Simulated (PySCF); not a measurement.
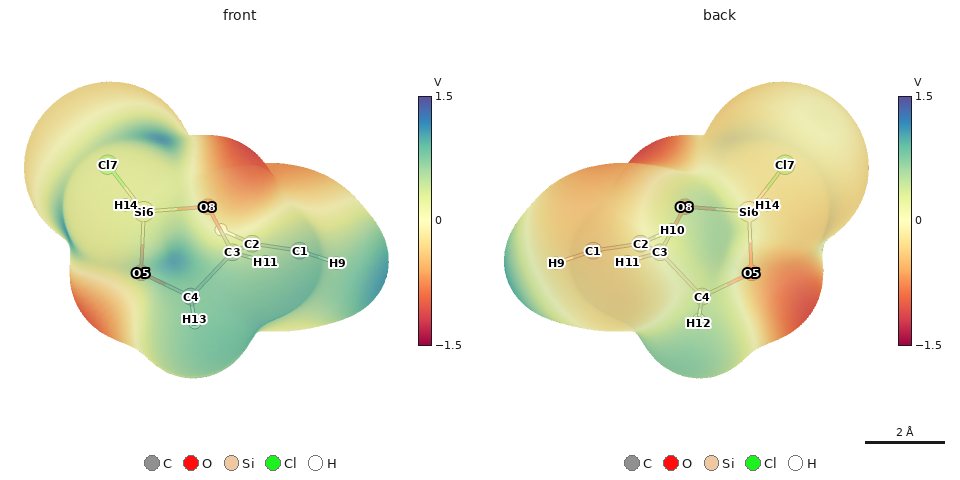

The picture shows: C4H6ClO2Si (doublet). The electrostatic potential painted on the density surface at 0.001 e/bohr³, seen from the front and from behind; the colour scale runs from red (negative) to blue (positive).

Geometry: GFN2-xTB.

Computed with UKS B3LYP, pcH-1 on C Cl H O Si, non-relativistic, mean-field spin-orbit, GIAO in PySCF 2.14.0, density-fitted response routines.

| atom | x (Å) | y (Å) | z (Å) |
| --- | --- | --- | --- |
| C | 2.7298 | 0.6069 | 0.0405 |
| C | 1.4630 | 0.6303 | -0.1844 |
| C | 0.4049 | -0.2372 | 0.5063 |
| C | -0.2820 | -1.1546 | -0.5339 |
| O | -1.4672 | -0.5301 | -0.9370 |
| Si | -1.9644 | 0.5725 | 0.1663 |
| Cl | -2.3930 | 2.3026 | -0.7098 |
| O | -0.5874 | 0.5828 | 1.0530 |
| H | 3.4320 | 0.0933 | 0.6537 |
| H | 1.0150 | 1.3054 | -0.9045 |
| H | 0.8622 | -0.8169 | 1.3124 |
| H | 0.3498 | -1.3164 | -1.4097 |
| H | -0.5247 | -2.1202 | -0.0789 |
| H | -3.0384 | 0.0812 | 1.0037 |

> Where is the surface potential most negative and most positive?

The most negative region (about −1.1 V) lies over O5 and O8, the most positive (about +1.1 V) over Si6 and H9.

The PySCF run behind this (14 atoms in its input) took 1.7 min of wall time on one thread of Arm Neoverse V2, with a peak memory of 0.98 GiB. The host was shared, so the time is rough.
